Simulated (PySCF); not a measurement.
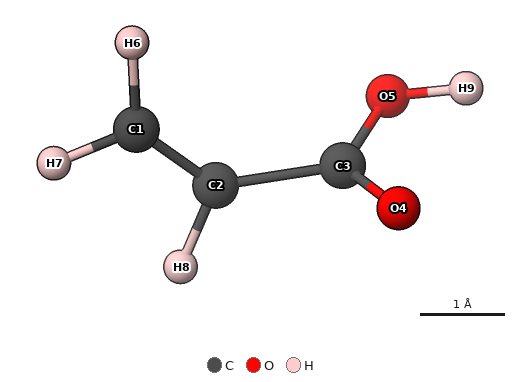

**Figure 1.** The structure as given in the input (ball-and-stick view, seen at a tilt; atoms are numbered from 1 in the order of the input). Bond lengths as drawn: C–C 1.31 to 1.54 Å, C–H 1.07 to 1.15 Å, C–O 1.18 to 1.28 Å and H–O 0.99 Å.

# C₃H₄O₂: NMR shielding calculation

The run: NMR shielding calculation of C₃H₄O₂ (acrylic acid), SMILES C=CC(=O)O. Method and program: GIAO PBE0/pcSseg-1 NMR shielding, non-relativistic, gas phase (PySCF 2.14.0).

The geometry comes from this level: GFN2-xTB, MD frame at 6900 fs, 700 K. Figures and captions count atoms from 1; the log counts them from 0 in places.

The input:
```
{"job": {"kind": "nmr", "xc": "PBE0", "basis": "pcSseg-1", "pop": false}, "charge": 0, "multiplicity": 1}
C     -0.981339    -0.164131     4.432132
C     -2.010250    -0.165300     3.615720
C     -3.491044    -0.430512     3.965789
O     -4.222045     0.434479     4.300066
O     -3.919718    -1.639405     3.960902
H     -0.796348    -0.599855     5.481481
H     -0.052007     0.235285     4.084734
H     -1.717570     0.334063     2.640202
H     -4.840369    -1.599459     4.325033
```

The first line tells a small driver script what to run in PySCF; the rest is the geometry in Å.

Run as:
```bash
OMP_NUM_THREADS=1 python <driver script> task.json out
```

Log:
```
coarse grid: 7912 points
cycle   1  E = -266.6099165532  dE =  8.966e-01  |g| = 9.053e-01  |ddm| = 2.678e+00
cycle   2  E = -266.3146768490  dE =  2.952e-01  |g| = 1.560e+00  |ddm| = 1.517e+00
cycle   3  E = -266.7454388529  dE = -4.308e-01  |g| = 2.882e-01  |ddm| = 1.104e+00
cycle   4  E = -266.7605624675  dE = -1.512e-02  |g| = 6.544e-02  |ddm| = 2.014e-01
cycle   5  E = -266.7611856603  dE = -6.232e-04  |g| = 2.033e-02  |ddm| = 4.123e-02
cycle   6  E = -266.7612785644  dE = -9.290e-05  |g| = 4.911e-03  |ddm| = 1.736e-02
cycle   7  E = -266.7612830917  dE = -4.527e-06  |g| = 2.141e-03  |ddm| = 4.238e-03
final grid: 77528 points
cycle   8  E = -266.8114681275  dE = -3.654e-06  |g| = 1.086e-02  |ddm| = 1.527e-02
cycle   9  E = -266.8114218744  dE =  4.625e-05  |g| = 1.907e-02  |ddm| = 1.773e-02
cycle  10  E = -266.8114893406  dE = -6.747e-05  |g| = 2.150e-03  |ddm| = 1.195e-02
cycle  11  E = -266.8114901849  dE = -8.443e-07  |g| = 2.416e-04  |ddm| = 1.260e-03
cycle  12  E = -266.8114901922  dE = -7.336e-09  |g| = 1.105e-04  |ddm| = 1.857e-04
cycle  13  E = -266.8114901952  dE = -2.925e-09  |g| = 3.291e-05  |ddm| = 1.012e-04
cycle  14  E = -266.8114901954  dE = -2.395e-10  |g| = 1.008e-05  |ddm| = 2.784e-05
```

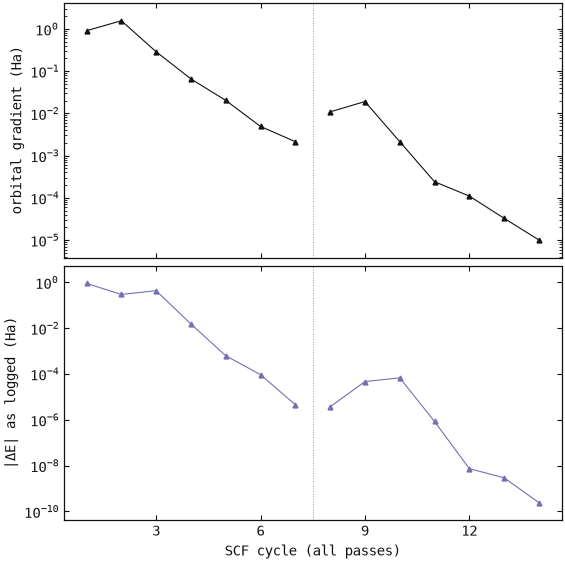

**Figure 2.** Convergence of the self-consistent field: orbital gradient and size of the energy change against the SCF cycle. The dotted line marks the change from a coarse to the final integration grid. The first 7 cycles use a coarse grid, the final grid takes over at cycle 8, and the field converges after 14 cycles in all.

```
converged SCF energy = -266.8114901954

GIAO shielding tensors (ppm)
atom      isotropic    diamagn.    paramagn.     s11        s22        s33       span
  0 C       56.395     255.352    -198.957    -49.091     51.912    166.365    215.456
  1 C       49.611     254.783    -205.173    -63.868     69.830    142.871    206.739
  2 C       21.755     236.589    -214.834    -77.621     58.815     84.070    161.690
  3 O      -99.292     391.713    -491.005   -302.992   -224.723    229.839    532.830
  4 O      116.330     383.443    -267.114     -4.361    122.144    231.206    235.567
  5 H       24.817      23.587       1.230     23.046     24.065     27.339      4.293
  6 H       26.240      36.356     -10.115     24.181     25.394     29.146      4.965
  7 H       24.109      37.332     -13.223     22.063     23.369     26.895      4.832
  8 H       24.450      23.514       0.937     20.299     21.911     31.141     10.842
```

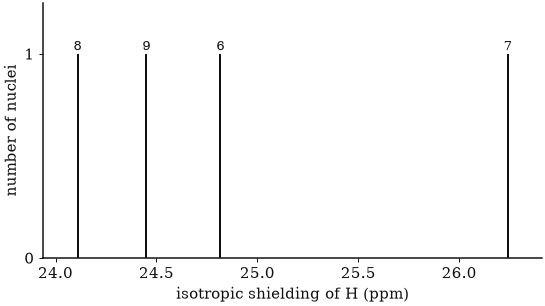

**Figure 3.** Isotropic shieldings of the hydrogen nuclei in this fixed geometry, labelled by atom number; shielding grows to the right, so chemical shift grows to the left. The least shielded is H8 (24.1 ppm), the most shielded H7 (26.2 ppm).

Results in brief:

- outcome: converged
- total energy: −266.811490 hartree
- HOMO: −7.91 eV
- LUMO: −0.30 eV
- dipole moment: 1.52 D
- isotropic shielding, C: 21.8 to 56.4 ppm
- isotropic shielding, O: −99.3 to 116.3 ppm
- isotropic shielding, H: 24.1 to 26.2 ppm
- hardware: 1 CPU thread, shared host
- wall time: 4.4 s
- peak memory: 0.48 GiB

Hardware used: one thread of Arm Neoverse V1. The machine was shared with other jobs.
